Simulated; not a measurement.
# States layer by layer in TiGe₂N₄ monolayer

The density of states of TiGe₂N₄ monolayer, projected onto the atoms of each layer (PBE-D3(BJ), 54 × 54 k-points in the plane). Symbols along the top name the layers, the dashed line is the valence edge. The brightest or darkest 1 % of values share one colour.

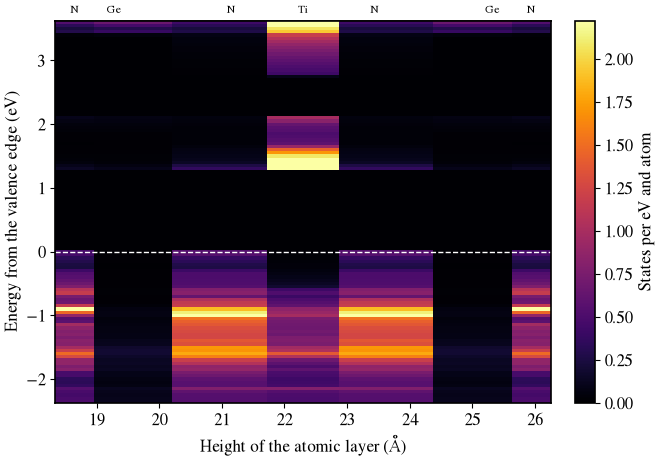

On this mesh of k-points the gap is 1.30 eV, and no layer has states in it. In the top 1 eV of the valence band the N layers at 21.1 and 23.4 Å have the most states per atom (0.82 per eV), in the lowest 1 eV of the conduction band the Ti layer at 22.3 Å (1.61). Whether such a sheet can be made isn't tested here.

Values given without a source come from calculations.

Run time: 3.1 min on 4 threads of Arm Neoverse V1, shared host (SCF, bands and DOS, PBE-D3(BJ), TiGe2N4, 7 atoms, k-mesh 54×54×1, cutoff 420 eV).
